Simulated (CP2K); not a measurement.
**CF2 (SMILES F[C]F): AM1**

Aim: the vertical singlet–triplet gap of CF2 at AM1, from 2 runs. 

The results are computed with CP2K 2026.2.

1 further run of the same task is left out (set aside as unsound or not needed).

## Step 1: Starting point

The species is CF2 (3 atoms), meant as a singlet with charge 0. SMILES: `F[C]F`. The shape is that of a PBE0-D4/def2-TZVP optimisation.

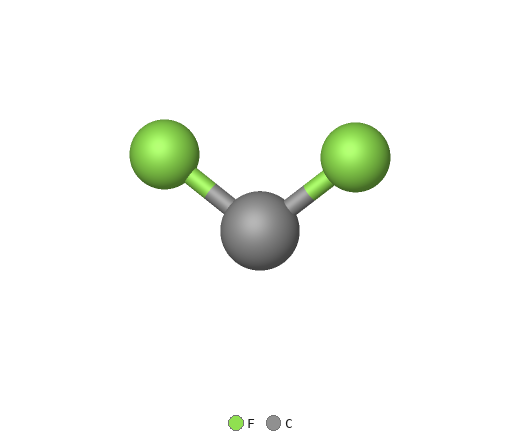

Viewed from a chosen angle; fluorine green, carbon grey.

## Step 2: The energy at AM1

Contents of run.inp:

```
&GLOBAL
    PROJECT_NAME run
    RUN_TYPE ENERGY
    PRINT_LEVEL MEDIUM
&END GLOBAL
&FORCE_EVAL
    METHOD Quickstep
    &DFT
        CHARGE 0
        MULTIPLICITY 1
        # Quickstep
        &QS
            METHOD AM1
            EPS_DEFAULT 1.0E-10
            &SE
                &COULOMB
                    CUTOFF [angstrom] 50
                    RC_RANGE [angstrom] 0
                &END COULOMB
                &EXCHANGE
                    CUTOFF [angstrom] 50
                    RC_RANGE [angstrom] 0
                &END EXCHANGE
            &END SE
        &END QS
        &POISSON
            PERIODIC NONE
            POISSON_SOLVER ANALYTIC
        &END POISSON
        &SCF
            SCF_GUESS ATOMIC
            EPS_SCF 1.0E-07
            MAX_SCF 80
            ADDED_MOS 4
            &DIAGONALIZATION
                ALGORITHM STANDARD
            &END DIAGONALIZATION
            &MIXING
                METHOD DIRECT_P_MIXING
                ALPHA 0.4
            &END MIXING
        &END SCF
        &PRINT
            &MOMENTS
                PERIODIC F
                REFERENCE COM
                MAX_MOMENT 1
            &END MOMENTS
            &MO ON
                ENERGIES T
                OCCUPATION_NUMBERS T
                NDIGITS 6
                &EACH
                    QS_SCF 0
                &END EACH
                ADD_LAST NUMERIC
            &END MO
            &HIRSHFELD OFF
            &END HIRSHFELD
        &END PRINT
    &END DFT
    # atoms, cell and kinds
    &SUBSYS
        # vacuum box
        &CELL
            ABC [angstrom] 17.1 17.6 16.7
            PERIODIC NONE
        &END CELL
        &COORD
            UNIT bohr
            F      0.5977393     1.8356989     0.5321469
            C      0.7225179    -0.6019156     0.3309855
            F     -1.3202383    -1.2337833    -0.8631324
        &END COORD
        &TOPOLOGY
            &CENTER_COORDINATES
            &END CENTER_COORDINATES
        &END TOPOLOGY
    &END SUBSYS
&END FORCE_EVAL
```

Started as:

```sh
$ OMP_NUM_THREADS=1 cp2k.psmp run.inp > run.out
```

The program printed:

```text
CP2K| version string:                                       CP2K version 2026.2
[...]
 GLOBAL| Method name                                                        CP2K
[...]
 GLOBAL| Run type                                                         ENERGY
[...]
 *** WARNING in qs_environment.F:2210 :: More added MOs requested than     ***
 *** available. The full set of unoccupied MOs will be used. Use           ***
 *** 'ADDED_MOS -1' to always use all available MOs and to get rid of this ***
[...]
                             - Atoms:                                          3
[...]
                             - Spherical basis functions:                     12
[...]
 Number of electrons:                                                         18
[...]
     1 P_Mix/Diag. 0.40E+00    0.0     0.80749186       -37.3446415480 -3.73E+01
[...]
    15 DIIS/Diag.  0.11E-06    0.0     0.00000009       -40.3276549298 -5.36E-12
  *** SCF run converged in    15 steps ***
  Core-core repulsion energy [eV]:                            830.13105575653685
  Core Hamiltonian energy [eV]:                             -1830.35240895324773
  Two-electron integral energy [eV]:                         -194.29989026535594
  Electronic energy [eV]:                                   -1927.50235408592584
  Total energy [eV]:                                        -1097.37129832938876
  Atomic reference energy [eV]:                              1094.44574691470075
  Heat of formation [kcal/mol]:                               -67.46482367831520
[...]
 SE_DIPOLE| Moment [Debye]          0.39101787      -0.32577058       0.17912484
 SE_DIPOLE| Derivative [a.u.]       0.00000000       0.00000000       0.00000000
 ENERGY| Total FORCE_EVAL ( QS ) energy [hartree]            -40.327654929794711
[...]
```

Run time: 0.22 s. Hardware: 1 thread of Arm Neoverse V2, shared host.

## Step 3: The triplet at the same level

Contents of run.inp:

```
&GLOBAL
 PROJECT run
 RUN_TYPE ENERGY
 PRINT_LEVEL MEDIUM
&END GLOBAL

&FORCE_EVAL
 METHOD QUICKSTEP
 &DFT
  MULTIPLICITY 3
  UKS T
  # Quickstep
  &QS
   METHOD AM1
   EPS_DEFAULT 1.0E-10
   &SE
    &COULOMB
     CUTOFF [angstrom] 50
     RC_RANGE [angstrom] 0
    &END COULOMB
    &EXCHANGE
     CUTOFF [angstrom] 50
     RC_RANGE [angstrom] 0
    &END EXCHANGE
   &END SE
  &END QS
  &POISSON
   PERIODIC NONE
   POISSON_SOLVER ANALYTIC
  &END POISSON
  &SCF
   SCF_GUESS ATOMIC
   EPS_SCF 1.0E-07
   MAX_SCF 80
   ADDED_MOS 4
   &DIAGONALIZATION
    ALGORITHM STANDARD
   &END DIAGONALIZATION
   &MIXING
    METHOD DIRECT_P_MIXING
    ALPHA 0.4
   &END MIXING
  &END SCF
  &PRINT
   &MOMENTS
    PERIODIC F
    REFERENCE COM
    MAX_MOMENT 1
   &END MOMENTS
   &MO ON
    ENERGIES T
    OCCUPATION_NUMBERS T
    NDIGITS 6
    &EACH
     QS_SCF 0
    &END EACH
    ADD_LAST NUMERIC
   &END MO
   &HIRSHFELD OFF
   &END HIRSHFELD
  &END PRINT
 &END DFT
 # structure
 &SUBSYS
  # vacuum box
  &CELL
   ABC 17.1 17.6 16.7
   PERIODIC NONE
  &END CELL
  &COORD
   UNIT bohr
   F      0.5977393     1.8356989     0.5321469
   C      0.7225179    -0.6019156     0.3309855
   F     -1.3202383    -1.2337833    -0.8631324
  &END COORD
  &TOPOLOGY
   &CENTER_COORDINATES
   &END CENTER_COORDINATES
  &END TOPOLOGY
 &END SUBSYS
&END FORCE_EVAL
```

Started as:

```sh
$ OMP_NUM_THREADS=1 cp2k.psmp -i run.inp -o run.out
```

The program printed:

```text
CP2K| version string:                                       CP2K version 2026.2
[...]
 GLOBAL| Method name                                                        CP2K
[...]
 GLOBAL| Run type                                                         ENERGY
[...]
 *** WARNING in qs_environment.F:2210 :: More added MOs requested than     ***
 *** available. The full set of unoccupied MOs will be used. Use           ***
 *** 'ADDED_MOS -1' to always use all available MOs and to get rid of this ***
[...]
                             - Atoms:                                          3
[...]
                             - Spherical basis functions:                     12
[...]
 Number of electrons:                                                         10
[...]
     1 P_Mix/Diag. 0.40E+00    0.0     0.40374593       -37.3446415480 -3.73E+01
[...]
    20 DIIS/Diag.  0.70E-07    0.0     0.00000007       -40.2651344938  3.55E-14
  *** SCF run converged in    20 steps ***
  Core-core repulsion energy [eV]:                            830.13105575653685
  Core Hamiltonian energy [eV]:                             -1814.56349159877391
  Two-electron integral energy [eV]:                         -222.47518980938236
  Electronic energy [eV]:                                   -1925.80108650346506
  Total energy [eV]:                                        -1095.67003074692821
  Atomic reference energy [eV]:                              1094.44574691470075
  Heat of formation [kcal/mol]:                               -28.23265810976797
[...]
 SE_DIPOLE| Moment [Debye]         -0.17178082       0.14309737      -0.07869472
 SE_DIPOLE| Derivative [a.u.]       0.00000000       0.00000000       0.00000000
 ENERGY| Total FORCE_EVAL ( QS ) energy [hartree]            -40.265134493809953
[...]
```

It took 0.22 s on 1 thread of Arm Neoverse V2, shared host.

## Step 4: What came out

Level: AM1.

| quantity | value |
| --- | --- |
| singlet: total energy | -40.32765 Eh |
| singlet: dipole moment | 0.54 D |
| singlet: HOMO energy | -11.56 eV |
| singlet: LUMO energy | -0.21 eV |
| singlet: HOMO–LUMO gap | 11.34 eV |
| singlet: heat of formation | -67.5 kcal/mol |
| triplet: total energy | -40.26513 Eh |
| triplet: dipole moment | 0.24 D |
| triplet: HOMO energy (highest over α and β) | -9.82 eV |
| triplet: LUMO energy (lowest over α and β) | -1.87 eV |
| triplet: heat of formation | -28.2 kcal/mol |
| vertical energy of the triplet above the singlet | 1.701 eV |

At this shape the triplet lies 1.70 eV (39 kcal/mol) above the singlet.
